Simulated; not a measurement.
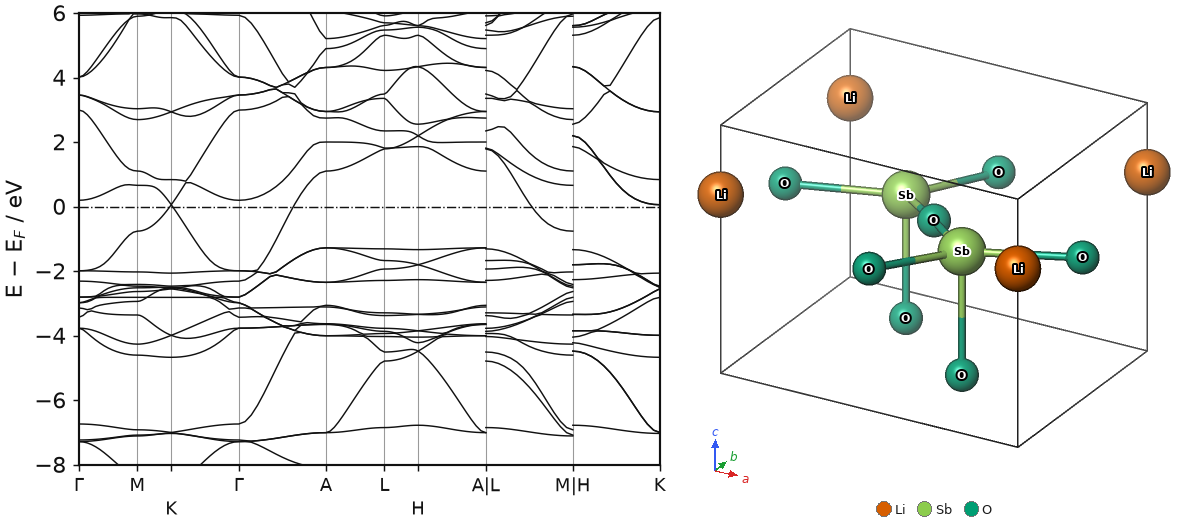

Band structure, beside the structure. Energies are counted from the Fermi level.

The input:

```
crystal:
  lattice:
    - [6.8440479286, 0.0, 0.0]
    - [-3.4220239643, 5.9271193709, 0.0]
    - [0.0, 0.0, 3.9877040128]
  atoms:
    - { symbol: Li, position: [0.0, 0.0, 0.7200512366] }
    - { symbol: Sb, position: [0.3333333333, 0.6666666667, 0.5603670846] }
    - { symbol: Sb, position: [0.6666666667, 0.3333333333, 0.5603670846] }
    - { symbol: O, position: [0.3333333333, 0.6666666667, 0.0626302261] }
    - { symbol: O, position: [0.0, 0.5, 0.5706596173] }
    - { symbol: O, position: [0.5, 0.5, 0.5706596173] }
    - { symbol: O, position: [0.5, 0.0, 0.5706596173] }
    - { symbol: O, position: [0.6666666667, 0.3333333333, 0.0626302261] }
basis:
  ecutwfc: 420
kpoints:
  mp_grid: { grid: [6, 6, 10] }
  band_path:
    path:
      - [[0.0, 0.0, 0.0], [0.5, 0.0, 0.0], [0.33333333, 0.33333333, 0.0], [0.0, 0.0, 0.0], [0.0, 0.0, 0.5], [0.5, 0.0, 0.5], [0.33333333, 0.33333333, 0.5], [0.0, 0.0, 0.5]]
      - [[0.5, 0.0, 0.5], [0.5, 0.0, 0.0]]
      - [[0.33333333, 0.33333333, 0.5], [0.33333333, 0.33333333, 0.0]]
    npoints: 14
hamiltonian:
  xc: pbe
scf:
  occupations: { method: gaussian, width: 0.1 }
  n_extra_bands: 20
output:
  forces: true
  stress: true
  eigenvalues: true
  populations: true
  dos: { projected: true, de: 0.02, nscf_kmesh: { grid: [8, 8, 12] } }
  bader: true
  write_density: true
  write_potential: true
  elf: true
  volumetric_format: npy
```

Launched with:
```bash
dft run input.yaml --threads 1 --pin off --max-ram 2560MiB --backend cpu --events-out ev --progress --plain --runs-dir out
```

### Does this material conduct, going by its bands?

A metal: 1 band crosses the Fermi level along this path.

The structure is an invented one, so it need not be a known or stable phase. The electron count is odd and the run has no spin polarisation, so a magnetic state may lie lower.

Timing: the PBE single point behind this (8 atoms in its input) took 3.1 min (wall time) on one thread of Arm Neoverse V2, with a peak memory of 0.82 GiB. The host was shared, so the time is rough. The program was a development build.
